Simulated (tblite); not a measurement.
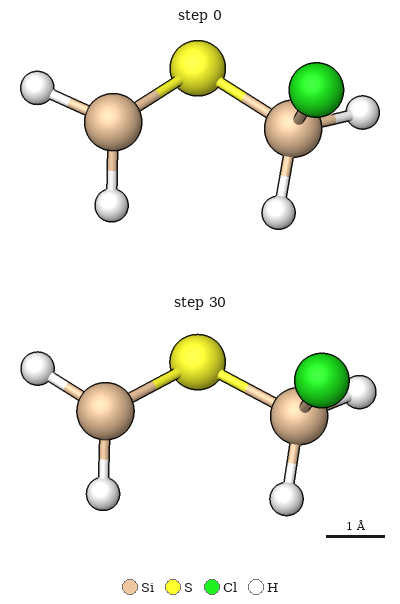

The structure of Si2H4SCl (multiplicity 2) before (top) and after (bottom) a relaxation, at one scale.

Style: ball-and-stick. Shown face on.

These are results of GFN2-xTB geometry optimisation, gas phase (tblite), not measurements. 

**What changed between the two?**

The largest move after the best rigid fit is that of an H atom, 0.17 Å. By element the largest moves are H 0.17 Å, Si 0.14 Å, S 0.13 Å, Cl 0.11 Å. Among the contacts that change: Cl–Si 2.063 → 2.012 Å, H–Si 1.485 → 1.449 Å, S–Si 2.113 → 2.141 Å, S–Si 2.144 → 2.161 Å. Among the angles between lasting bonds that change: Si–S–Si 95.7° → 103.7°, H–Si–H 108.9° → 115.4°, S–Si–H 109.5° → 103.7°. Over 30 geometry steps the energy falls by 2.45 kcal/mol. The run took 0.19 s on 1 thread of Arm Neoverse V1, on a shared host.
